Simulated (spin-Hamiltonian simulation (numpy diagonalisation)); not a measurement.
# Magnetometry of isolated spins: Ti³⁺

Computed from a spin Hamiltonian for Ti³⁺ in a powder, as isolated centres without exchange between them. Spin S = 1/2; g⊥ = 1.9347 and g∥ = 1.9622. χ is taken as moment over field at 0.5 T.

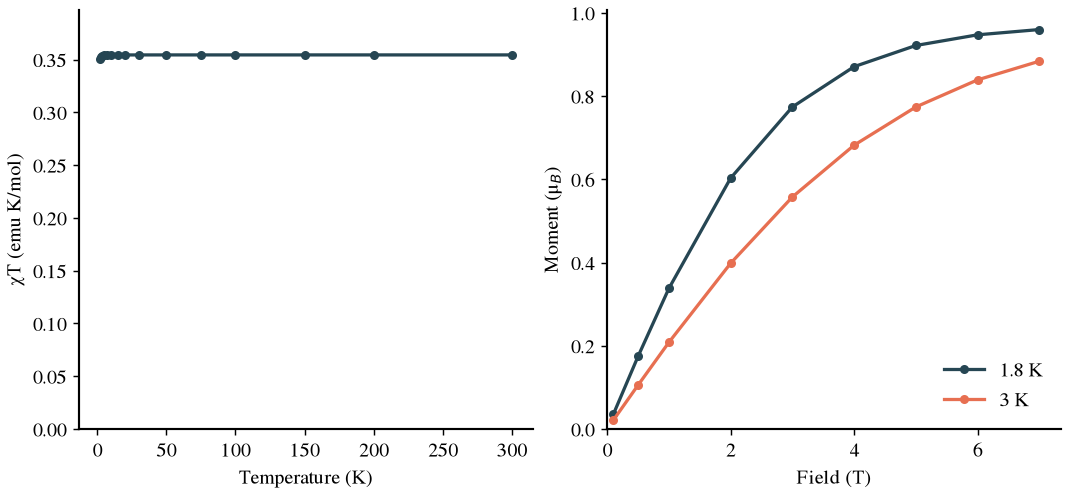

At 300 K χT is 0.354 emu K/mol, an effective moment of 1.68 μ_B. Free spins with S = 1/2 and these g values give the same: N_A μ_B² g² S(S + 1)/3k_B = 0.354. On cooling to 1.8 K it falls by 1.1 %. The field of 0.5 T used here begins to saturate the spins at such temperatures, which accounts for it. At 1.8 K and 7 T the moment is 0.96 μ_B, close to the saturation value g S = 0.97 μ_B.
